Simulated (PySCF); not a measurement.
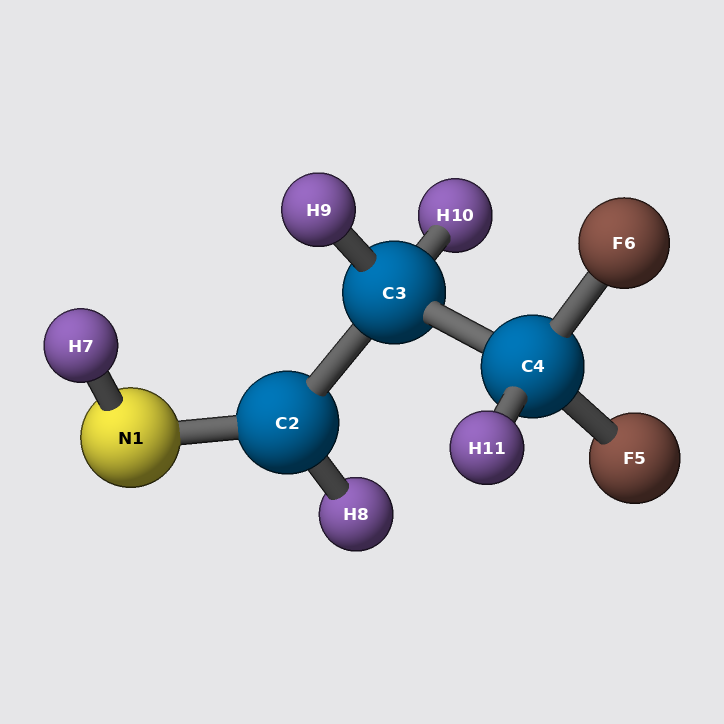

Computed geometry: PBE0-D3(BJ)/def2-SVP optimisation. No frequency run is at hand to confirm it as a minimum. Properties computed with GIAO WP04/pcSseg-2 NMR shielding, non-relativistic, gas phase (PySCF 2.14.0). Principal shieldings σ11 ≤ σ22 ≤ σ33, span Ω = σ33 − σ11, skew κ = 3(σiso − σ22)/Ω.

Give the shielding tensors of the N atoms.

```
atom     σ11     σ22    σ33    σiso      Ω      κ
  N1  −434.0  −111.7  198.1  −115.9  632.0  −0.02
```

Shieldings and span in ppm.

Run time: the WP04/pcSseg-2 NMR shielding run behind this (11 atoms in its input) took 60 s of wall time on one thread (processor not recorded).
